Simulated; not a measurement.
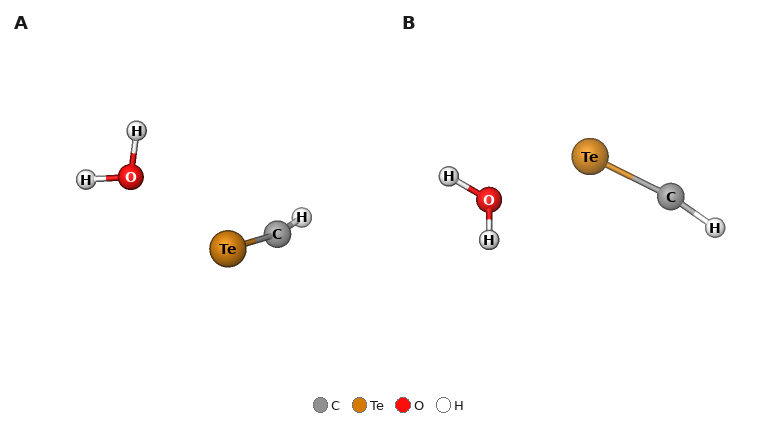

2 stationary structures of one formula. The species has charge +1 and is a spin singlet. Geometries: PBE-D4/def2-SVP. Electronic energies: PBE-D4/def2-SVP, without zero-point energy. No frequency run is at hand to confirm each as a minimum.

Which is lowest in energy, and by how much?

A is lowest; B lies 1.3 kJ/mol above it.

Timing: of two timed runs behind this (inputs of 6 atoms), the shorter needed 9.5 s of wall time and the longer 19 s, on 2 threads of Intel Xeon 6975P-C. The hosts were shared, so the times are rough. The program was a development build.
